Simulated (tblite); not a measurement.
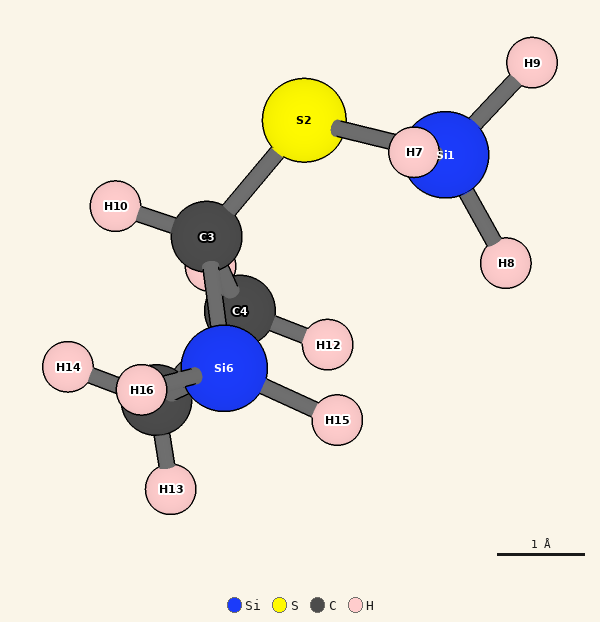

Fig. 1: The structure as given in the input (ball-and-stick view, seen at a tilt; atoms are numbered from 1 in the order of the input). Bond lengths as drawn: C–C 1.53 to 1.54 Å, C–H 1.09 to 1.12 Å, C–S 1.77 Å, C–Si 1.84 to 1.87 Å, H–Si 1.44 to 1.48 Å and S–Si 2.13 Å.

## Geometry relaxation, with input and output: C₃H₁₀SSi₂ (part 1 of 2)

System: C₃H₁₀SSi₂.
Method: GFN2-xTB geometry optimisation, gas phase (tblite 0.8.0).

It belongs to a series of runs on one base structure; here: H on C replaced by SSiH3.

Input file
```
{"job": {"kind": "relax", "xc": "GFN2-xTB", "basis": "xTB"}, "charge": 0, "multiplicity": 1}
Si     2.757000    -0.220100    -0.387900
S      1.434700     1.009300     0.749100
C     -0.251900     0.461400     0.793700
C     -1.086400     1.118000    -0.328500
C     -2.127900     0.043900    -0.012600
Si    -0.692100    -1.158100     0.043600
H      3.143700    -1.450300     0.298700
H      2.234200    -0.508900    -1.736800
H      3.995000     0.555900    -0.612100
H     -0.738300     0.680000     1.779200
H     -1.345700     2.131500    -0.018100
H     -0.693600     0.963300    -1.332700
H     -2.837700    -0.175100    -0.820300
H     -2.566100     0.264300     0.971400
H     -0.226100    -1.443100    -1.291100
H     -1.006700    -2.263200     0.934400
```

The first line tells a small driver script what to run in tblite; the rest is the geometry in Å.

Machine: 1 CPU thread, shared host.

Run as:
```bash
OMP_NUM_THREADS=1 python <driver script> task.json out
```

The program's output
```
step      E/eV     max force
  0    -494.59732    2.462
  1    -494.89543    1.703
  2    -495.19213    1.214
  3    -495.37596    0.926
  4    -495.45962    0.668
  5    -495.51267    0.596
  6    -495.56261    0.497
  7    -495.59479    0.459
  8    -495.61661    0.328
  9    -495.62966    0.290
 10    -495.64103    0.325
 11    -495.65441    0.316
 12    -495.66787    0.297
 13    -495.67957    0.277
 14    -495.68849    0.214
 15    -495.69552    0.223
 16    -495.70282    0.247
 17    -495.71237    0.252
 18    -495.72407    0.272
 19    -495.73527    0.250
 20    -495.74342    0.199
 21    -495.74958    0.179
 22    -495.75642    0.181
 23    -495.76427    0.232
 24    -495.77148    0.195
 25    -495.77709    0.163
 26    -495.78197    0.159
 27    -495.78716    0.208
 28    -495.79177    0.201
 29    -495.79469    0.108
 30    -495.79658    0.102
 31    -495.79828    0.104
 32    -495.80028    0.153
 33    -495.80241    0.150
 34    -495.80425    0.110
 35    -495.80587    0.113
 36    -495.80760    0.135
 37    -495.80976    0.123
 38    -495.81256    0.136
 39    -495.81524    0.138
 40    -495.81783    0.134
 41    -495.82002    0.110
 42    -495.82128    0.064
 43    -495.82195    0.076
 44    -495.82249    0.071
 45    -495.82313    0.069
 46    -495.82372    0.046
 47    -495.82403    0.033
 48    -495.82417    0.032
 49    -495.82434    0.034
 50    -495.82460    0.048
 51    -495.82491    0.054
 52    -495.82521    0.048
 53    -495.82550    0.052
 54    -495.82583    0.057
 55    -495.82627    0.057
 56    -495.82674    0.061
 57    -495.82713    0.052
 58    -495.82743    0.035
 59    -495.82772    0.043
 60    -495.82808    0.056
 61    -495.82853    0.061
 62    -495.82905    0.062
 63    -495.82961    0.066
 64    -495.83013    0.069
 65    -495.83062    0.050
 66    -495.83108    0.058
 67    -495.83157    0.066
 68    -495.83217    0.072
 69    -495.83293    0.087
 70    -495.83377    0.079
 71    -495.83449    0.072
 72    -495.83503    0.071
 73    -495.83540    0.054
 74    -495.83574    0.046
 75    -495.83623    0.056
 76    -495.83691    0.082
 77    -495.83768    0.084
 78    -495.83838    0.061
 79    -495.83895    0.067
 80    -495.83950    0.083
 81    -495.84023    0.073
 82    -495.84199    0.085
 83    -495.84397    0.102
 84    -495.84598    0.101
 85    -495.84743    0.113
 86    -495.84880    0.095
 87    -495.85057    0.126
 88    -495.85412    0.188
 89    -495.85661    0.196
 90    -495.85877    0.086
 91    -495.86091    0.135
 92    -495.86331    0.137
 93    -495.86665    0.122
 94    -495.86952    0.093
 95    -495.87062    0.115
 96    -495.87033    0.119
 97    -495.87232    0.061
 98    -495.87269    0.055
 99    -495.87358    0.059
100    -495.87409    0.044
101    -495.87450    0.039
102    -495.87463    0.029
103    -495.87480    0.031
104    -495.87490    0.032
105    -495.87504    0.029
106    -495.87515    0.025
107    -495.87523    0.015
108    -495.87527    0.013
109    -495.87530    0.014
110    -495.87534    0.013
111    -495.87538    0.015
112    -495.87543    0.017
113    -495.87549    0.015
114    -495.87554    0.012
115    -495.87556    0.010
116    -495.87557    0.010
117    -495.87558    0.011
118    -495.87561    0.011
119    -495.87565    0.016
120    -495.87571    0.022
121    -495.87579    0.020
122    -495.87585    0.016
123    -495.87589    0.011
124    -495.87591    0.011
125    -495.87594    0.012
126    -495.87596    0.014
127    -495.87601    0.021
128    -495.87609    0.028
129    -495.87622    0.030
130    -495.87637    0.026
131    -495.87651    0.026
132    -495.87661    0.026
133    -495.87673    0.026
134    -495.87693    0.030
135    -495.87721    0.043
136    -495.87755    0.047
137    -495.87775    0.073
138    -495.87802    0.063
139    -495.87843    0.039
140    -495.87871    0.026
141    -495.87889    0.023
142    -495.87898    0.018
143    -495.87902    0.013
144    -495.87905    0.013
145    -495.87909    0.017
146    -495.87914    0.012
147    -495.87917    0.010
148    -495.87917    0.006
```

Trajectory as extended XYZ (Å, eV, eV/Å), 14 of the 149 frames kept, from step=0 to step=148
```
16
Properties=species:S:1:pos:R:3:forces:R:3 step=0 energy=-494.59732
Si    2.7570   -0.2201   -0.3879    0.4340   0.0330  -0.4980
S     1.4347    1.0093    0.7491    1.7950   0.9630   0.7350
C    -0.2519    0.4614    0.7937    1.2630   1.0610  -0.1890
C    -1.0864    1.1180   -0.3285   -0.7760  -0.2370   1.8630
C    -2.1279    0.0439   -0.0126   -1.6770  -0.1060  -1.5680
Si   -0.6921   -1.1581    0.0436   -1.0420  -2.0950   0.7670
H     3.1437   -1.4503    0.2987   -0.2400  -0.0180   0.0410
H     2.2342   -0.5089   -1.7368   -0.0800  -0.0050   0.2850
H     3.9950    0.5559   -0.6121   -0.4730  -0.0120   0.2360
H    -0.7383    0.6800    1.7792    0.9350  -0.1070  -0.7560
H    -1.3457    2.1315   -0.0181   -0.0210   0.0820  -0.8270
H    -0.6936    0.9633   -1.3327    0.1140   0.6590   0.2780
H    -2.8377   -0.1751   -0.8203   -0.4520   0.5180   0.5170
H    -2.5661    0.2643    0.9714   -0.3900  -0.3170  -0.7850
H    -0.2261   -1.4431   -1.2911    0.2660  -0.1240  -0.1230
H    -1.0067   -2.2632    0.9344    0.3440  -0.2950   0.0250
16
Properties=species:S:1:pos:R:3:forces:R:3 step=11 energy=-495.65441
Si    2.8167   -0.2041   -0.4204   -0.0980  -0.0190   0.1080
S     1.5894    1.0719    0.7606    0.0550   0.1260  -0.1060
C    -0.1294    0.4642    0.7076    0.0800  -0.2670   0.0530
C    -1.1190    1.1141   -0.2686    0.1290   0.0760   0.0440
C    -2.2011    0.0367   -0.1037    0.0560   0.0110   0.0120
Si   -0.8121   -1.2463    0.1309    0.1680   0.1480  -0.1620
H     3.0516   -1.4468    0.3047    0.0080  -0.0440   0.0140
H     2.1673   -0.4927   -1.6826   -0.0710  -0.0040  -0.1820
H     4.0040    0.6062   -0.5778    0.1370   0.0300  -0.0180
H    -0.4509    0.6522    1.7339   -0.1250   0.0490  -0.0240
H    -1.4132    2.1323   -0.0328   -0.0540   0.1030   0.1100
H    -0.7027    1.1072   -1.2857   -0.1380   0.0220   0.2220
H    -2.9356   -0.0218   -0.8908   -0.0660  -0.0750  -0.3000
H    -2.7377    0.1889    0.8311   -0.0560   0.0880   0.0000
H    -0.2158   -1.5520   -1.1727   -0.0260  -0.1530   0.0610
H    -0.9190   -2.4010    0.9964    0.0000  -0.0900   0.1680
16
Properties=species:S:1:pos:R:3:forces:R:3 step=23 energy=-495.76427
Si    2.7876   -0.1967   -0.4666    0.0830   0.0160  -0.1180
S     1.5937    1.1689    0.6265   -0.1990  -0.0500   0.0980
C    -0.1013    0.4551    0.7102    0.0730   0.0200   0.0310
C    -1.1377    1.1589   -0.1738    0.0310   0.0130   0.1330
C    -2.1862    0.0290   -0.1763    0.0170   0.0690  -0.1470
Si   -0.7979   -1.2514    0.1475    0.0590  -0.0950   0.2030
H     2.9728   -1.4285    0.2774   -0.0680  -0.1610   0.0900
H     2.1613   -0.4579   -1.7529   -0.0290  -0.0270  -0.0810
H     4.0409    0.5202   -0.5918    0.0580   0.0620  -0.0360
H    -0.3767    0.6002    1.7603    0.0490   0.0280  -0.0500
H    -1.4588    2.1235    0.2134   -0.1470   0.0190   0.0190
H    -0.7286    1.3193   -1.1718   -0.0400  -0.0280  -0.0100
H    -2.7585   -0.0407   -1.0985    0.0130  -0.0200  -0.0090
H    -2.8992    0.1479    0.6408    0.1160  -0.0500  -0.0370
H    -0.2378   -1.8271   -1.0710    0.0470   0.0620  -0.0890
H    -0.8812   -2.3117    1.1565   -0.0650   0.1420   0.0030
16
Properties=species:S:1:pos:R:3:forces:R:3 step=34 energy=-495.80425
Si    2.7791   -0.2164   -0.5199   -0.0280  -0.0050  -0.0070
S     1.6046    1.1664    0.5847   -0.0530   0.0680   0.0370
C    -0.0852    0.4706    0.7313   -0.0520   0.0620   0.0030
C    -1.1564    1.1786   -0.1115   -0.0440   0.0350  -0.0200
C    -2.1419    0.0035   -0.2488   -0.0040  -0.0040  -0.0150
Si   -0.7557   -1.2455    0.1808   -0.0820  -0.0140   0.0000
H     2.8563   -1.4546    0.2431    0.0100  -0.0740  -0.0020
H     2.1769   -0.4593   -1.8227   -0.0340  -0.0150  -0.0700
H     4.0469    0.4806   -0.6292    0.0320  -0.0070   0.0080
H    -0.3201    0.6107    1.7892    0.0430   0.0050   0.0320
H    -1.5815    2.0691    0.3509    0.0540   0.0200   0.0180
H    -0.7473    1.4634   -1.0811   -0.0110  -0.0170   0.0100
H    -2.6239   -0.0525   -1.2224    0.0250  -0.0380   0.0170
H    -2.9305    0.0593    0.5019    0.0540  -0.0140  -0.0360
H    -0.1924   -1.8865   -1.0076    0.0810   0.0300   0.0680
H    -0.9366   -2.1785    1.2915    0.0070  -0.0340  -0.0430
16
Properties=species:S:1:pos:R:3:forces:R:3 step=46 energy=-495.82372
Si    2.7337   -0.2438   -0.5656   -0.0110   0.0000   0.0180
S     1.5945    1.1777    0.5403    0.0410   0.0050   0.0120
C    -0.0943    0.5055    0.7681   -0.0240  -0.0220   0.0120
C    -1.1815    1.1974   -0.0709    0.0020   0.0030  -0.0250
C    -2.1117   -0.0116   -0.2923   -0.0210   0.0350   0.0020
Si   -0.7305   -1.2266    0.2263    0.0080   0.0100  -0.0400
H     2.7738   -1.5051    0.1704   -0.0190   0.0220  -0.0100
H     2.1583   -0.4576   -1.8896   -0.0150   0.0200  -0.0080
H     4.0267    0.4143   -0.6340    0.0030  -0.0120  -0.0050
H    -0.2855    0.6633    1.8317    0.0100   0.0180  -0.0020
H    -1.6458    2.0491    0.4267   -0.0080  -0.0320  -0.0070
H    -0.7672    1.5482   -1.0157    0.0180  -0.0170   0.0040
H    -2.5181   -0.0764   -1.2986    0.0260  -0.0110  -0.0060
H    -2.9552    0.0023    0.3953   -0.0030   0.0030   0.0090
H    -0.0188   -1.8670   -0.8795   -0.0140   0.0120   0.0190
H    -0.9860   -2.1607    1.3175    0.0070  -0.0360   0.0280
16
Properties=species:S:1:pos:R:3:forces:R:3 step=57 energy=-495.82713
Si    2.7109   -0.2349   -0.5762    0.0070  -0.0120  -0.0010
S     1.6015    1.1775    0.5697   -0.0080  -0.0030   0.0000
C    -0.0951    0.5098    0.7875    0.0140   0.0130   0.0020
C    -1.1730    1.1902   -0.0742    0.0280   0.0220   0.0070
C    -2.0992   -0.0209   -0.2991   -0.0030   0.0520   0.0050
Si   -0.7231   -1.2271    0.2517   -0.0150   0.0040  -0.0170
H     2.7206   -1.5023    0.1483   -0.0130  -0.0090  -0.0240
H     2.1268   -0.4074   -1.9035   -0.0140   0.0150   0.0140
H     4.0270    0.3764   -0.6468   -0.0170   0.0160   0.0100
H    -0.2900    0.6914    1.8465   -0.0160  -0.0210  -0.0070
H    -1.6503    2.0394    0.4145    0.0050  -0.0040  -0.0200
H    -0.7423    1.5396   -1.0116   -0.0030  -0.0150  -0.0170
H    -2.4826   -0.1023   -1.3135    0.0230   0.0010   0.0070
H    -2.9572    0.0121    0.3692   -0.0020  -0.0400   0.0100
H    -0.0077   -1.8513   -0.8589    0.0140  -0.0160  -0.0040
H    -0.9740   -2.1815    1.3267    0.0000  -0.0030   0.0340
16
Properties=species:S:1:pos:R:3:forces:R:3 step=68 energy=-495.83217
Si    2.6708   -0.2185   -0.5797   -0.0060   0.0180  -0.0200
S     1.6125    1.1668    0.6439    0.0010  -0.0180  -0.0050
C    -0.0919    0.5124    0.8055    0.0180  -0.0060   0.0250
C    -1.1451    1.1807   -0.0920    0.0320   0.0130  -0.0030
C    -2.0780   -0.0279   -0.2977    0.0280   0.0160  -0.0090
Si   -0.7069   -1.2299    0.2789   -0.0640  -0.0290   0.0160
H     2.6380   -1.5229    0.0749    0.0180  -0.0010  -0.0090
H     2.0532   -0.3028   -1.9003    0.0020   0.0120  -0.0030
H     4.0007    0.3606   -0.6406    0.0030   0.0040   0.0090
H    -0.3235    0.6988    1.8549   -0.0210   0.0120   0.0420
H    -1.6152    2.0566    0.3535   -0.0180  -0.0100   0.0120
H    -0.6951    1.4853   -1.0356    0.0170   0.0110  -0.0300
H    -2.4372   -0.1217   -1.3196   -0.0550  -0.0250   0.0280
H    -2.9438    0.0098    0.3609    0.0180   0.0110  -0.0320
H    -0.0002   -1.8535   -0.8355    0.0340  -0.0400  -0.0220
H    -0.9458   -2.1851    1.3588   -0.0060   0.0310   0.0000
```

Run time: the GFN2-xTB geometry optimisation behind this (16 atoms in its input) took 1.1 s of wall time on one thread of Arm Neoverse V1, with a peak memory of 0.18 GiB. The machine was shared with other jobs, which can slow a run.
